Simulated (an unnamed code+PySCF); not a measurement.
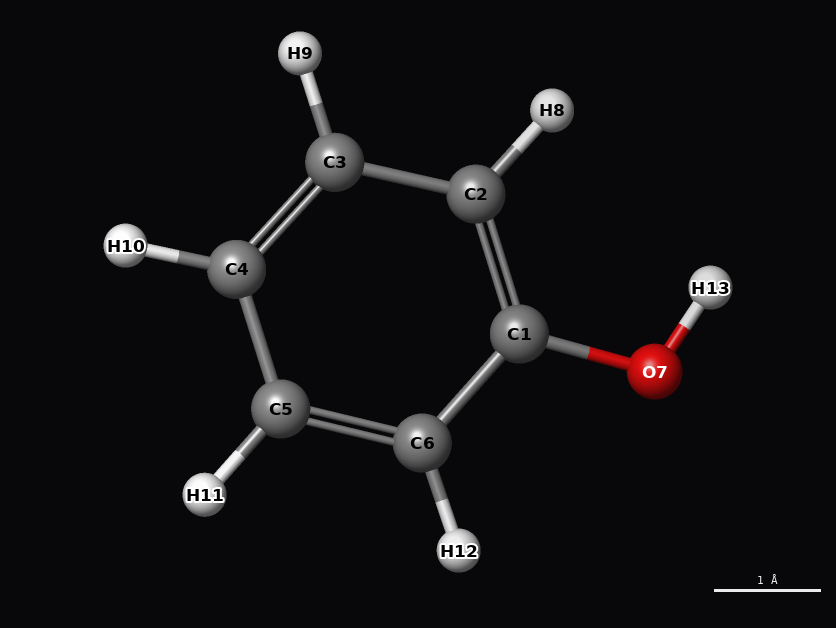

Figure made from data computed with the unnamed code+PySCF.

Numbered structure. Geometry: a fixed input geometry, not necessarily a minimum.

Which atoms are bonded, and how long are the bonds?

| bond | length (Å) | order |
| --- | --- | --- |
| C1–C2 | 1.392 | aromatic |
| C1–C6 | 1.400 | aromatic |
| C1–O7 | 1.350 | single |
| C2–C3 | 1.392 | aromatic |
| C2–H8 | 1.085 | single |
| C3–C4 | 1.394 | aromatic |
| C3–H9 | 1.087 | single |
| C4–C5 | 1.391 | aromatic |
| C4–H10 | 1.093 | single |
| C5–C6 | 1.402 | aromatic |
| C5–H11 | 1.100 | single |
| C6–H12 | 1.080 | single |
| O7–H13 | 0.964 | single |
